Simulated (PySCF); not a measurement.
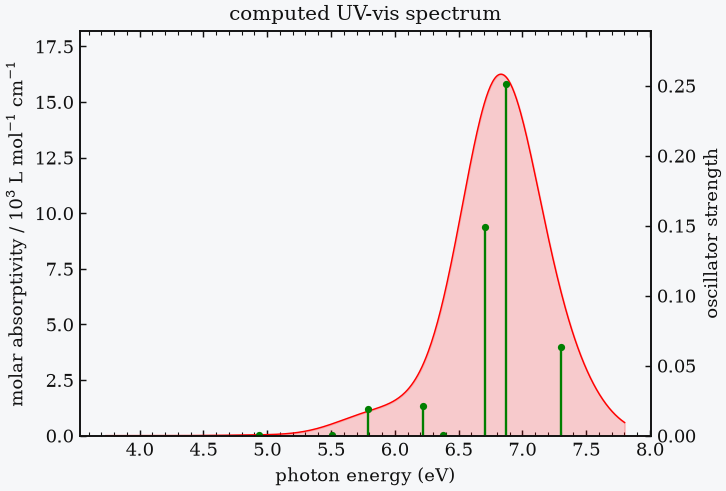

Computed absorption of C₅H₇BrO, SMILES C[C@@H]1C[C@@H]1C(=O)Br. Vertical TDDFT excitations, PBE0/def2-SVPD, PySCF 2.14.0, at a GFN2-xTB geometry (no frequency check), gas phase. Only the first 8 singlet excitations are included; each is broadened by a Gaussian of 1/e half-width 0.40 eV. Sticks give oscillator strengths (right axis).

Question: Which of the computed transitions is the brightest, and what character does the calculation give it?

Answer: S7 at 6.88 eV (180 nm), f = 0.251, mainly HOMO−4 → LUMO (63 %).

Question: Where is the lowest singlet, and is it bright?

Answer: S1 lies at 4.94 eV (251 nm) with f = 0.001, mainly HOMO → LUMO (64 %); it is dark or nearly so.

Caveats: the tight-binding geometry is rougher than a DFT one and adds to the error; spin-orbit coupling is left out, and with Br it can shift these levels and split any degenerate set; one conformer of a flexible molecule; core orbitals are frozen in the response.

The TDDFT PBE0/def2-SVPD run behind this (14 atoms in its input) took 48 s on one thread of Arm Neoverse V2, with a peak memory of 0.86 GiB. The host was shared with other jobs, which can slow a run.
